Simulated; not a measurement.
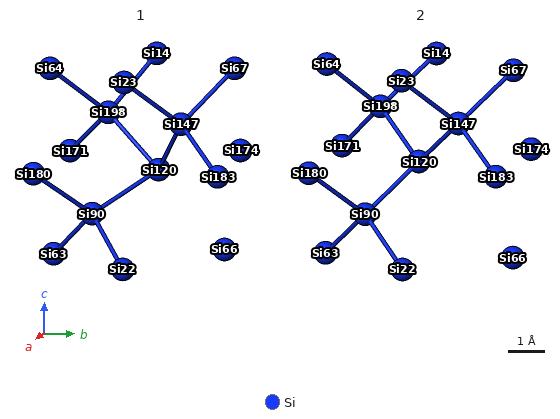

Two geometries of a defect cell of composition Si$_{214}$, drawn at one scale. One is the start of a relaxation, the other its converged end. The picture is a ball-and-stick view of the atoms within 4.2 Å of the atom that moves most (axes of the cell of the calculation (origin shifted)), seen slightly off an axis.

Theory: DFT, PBEsol, PAW, plane waves. Set-up: plane-wave cutoff 420 eV; k-point mesh 1 × 1 × 1; no spin polarisation; atoms relaxed in a fixed cell; force threshold 0.03 eV/Å; at most 80 steps.

**Which one is relaxed?**

Structure 1 is the relaxed one. The largest move is that of Si120, 0.64 Å along [−1 2 −1]. The lattice vectors keep their values. Among the contacts that change: Si120–Si174 3.881 → 2.995 Å, Si66–Si120 3.839 → 2.966 Å, Si90–Si120 2.310 → 2.465 Å, Si120–Si198 2.368 → 2.469 Å. Bond angles that change, for instance: Si90–Si120–Si198 110.3° → 94.1°, Si23–Si147–Si120 108.0° → 121.0°, Si64–Si198–Si120 108.3° → 120.1°. Over 7 geometry steps the energy falls by 2.279 eV per cell of the calculation. The largest force component goes from 1.2 to 0.0067 eV/Å.

Cost: the PBEsol relaxation behind this (214 atoms in its input) needed 44 s of wall time on one NVIDIA GB300 GPU, with 8 threads of Arm Neoverse V2. The command was `dft run in.yaml --threads 8 --pin off --max-ram 76000MiB --runs-dir r --events-out ev --progress --plain --backend cuda --devices 0,`. The host was shared, and the program was a development build.
